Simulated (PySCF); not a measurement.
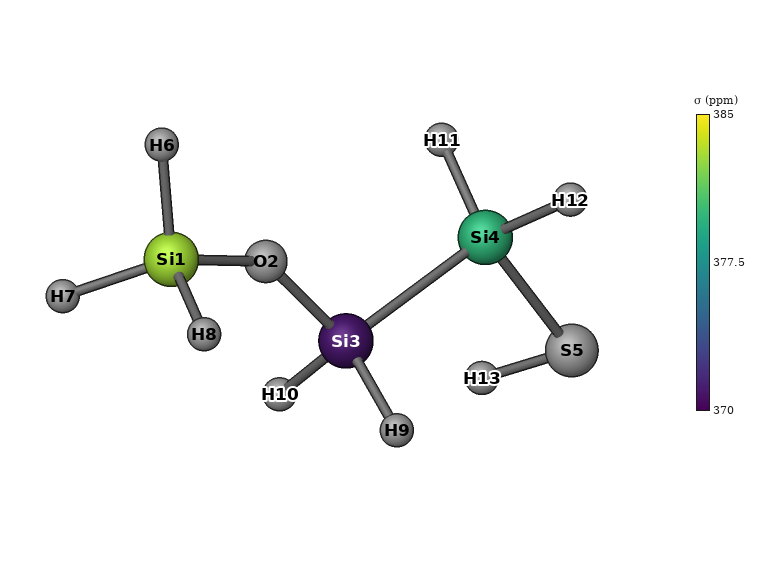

Atoms are coloured by their isotropic NMR shieldings (Si only, the others grey). The geometry was computed by an optimisation with PBE0-D3(BJ)/def2-SVP. No frequency run is at hand to confirm it as a minimum. Level of theory: GIAO WP04/pcSseg-1 NMR shielding, non-relativistic, gas phase (PySCF 2.14.0).

Give the isotropic NMR shieldings of the Si atoms atom by atom.

| atom | σ (ppm) |
| --- | --- |
| Si1 | 382.9 |
| Si3 | 371.0 |
| Si4 | 379.9 |

Run time: the WP04/pcSseg-1 NMR shielding run behind this (13 atoms in its input) needed 26 s of wall time on one thread of Arm Neoverse N1, with a peak memory of 0.89 GiB. The host was shared with other jobs.
